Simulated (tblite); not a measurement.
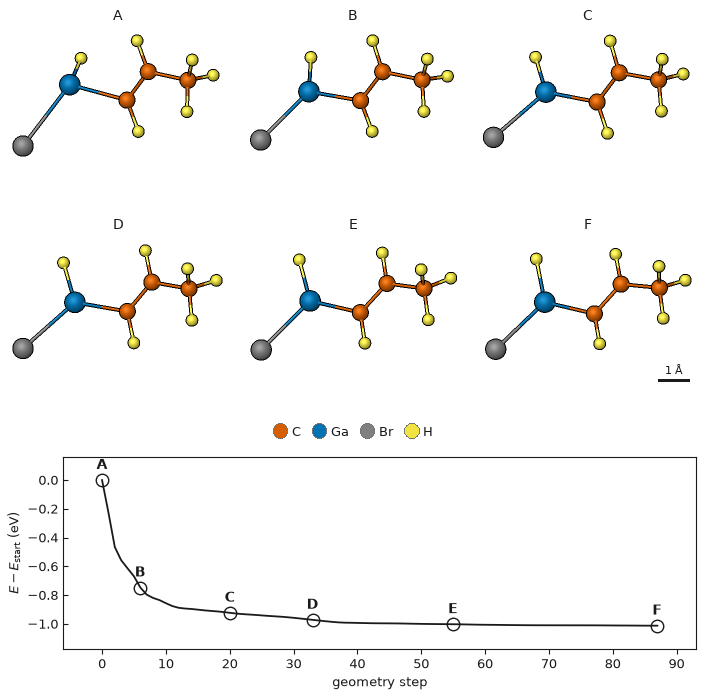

Frames of a relaxation of C$_{3}$H$_{6}$BrGa, marked on the history of the run. The picture is a ball-and-stick view, seen at a tilt.

The calculation used GFN2-xTB geometry optimisation, gas phase (tblite 0.8.0). 

> Describe the path.

Over 87 geometry steps the energy falls by 1.012 eV. An H atom moves most after the best rigid fit: 0.81 Å. Largest moves by element: H 0.81 Å, Br 0.73 Å, Ga 0.33 Å, C 0.29 Å. Among the contacts that change: Br–Ga 2.562 → 2.284 Å, C–Ga 2.150 → 2.000 Å, Ga–H 1.503 → 1.576 Å, C–H 1.127 → 1.088 Å. Among the angles between lasting bonds that change: Br–Ga–H 134.1° → 114.3°, C–Ga–H 104.3° → 122.1°, C–Ga–Br 107.0° → 123.6°. Among other motions, groups turn about C–C by about 30°. Cost: 0.74 s on 1 thread of Arm Neoverse N1, on a shared host. From step 0 to 6: the Ga atom moves most (0.27 Å), energy −0.747 eV. From step 6 to 20: an H atom moves most (0.34 Å), energy −0.175 eV. From step 20 to 33: an H atom moves most (0.30 Å), energy −0.049 eV. From step 33 to 55: an H atom moves most (0.23 Å), energy −0.030 eV. From step 55 to 87: the Br atom moves most (0.28 Å), energy −0.010 eV.

```csv
step,"E − E(0), eV"
0,0.0000
1,-0.2254
2,-0.4656
3,-0.5574
4,-0.6140
5,-0.6691
6,-0.7472
7,-0.7966
8,-0.8195
9,-0.8346
10,-0.8560
14,-0.8962
18,-0.9130
22,-0.9318
26,-0.9442
30,-0.9576
34,-0.9767
38,-0.9914
42,-0.9951
46,-0.9966
51,-1.0005
55,-1.0022
59,-1.0054
63,-1.0074
67,-1.0091
71,-1.0096
75,-1.0098
79,-1.0105
83,-1.0115
87,-1.0123
```
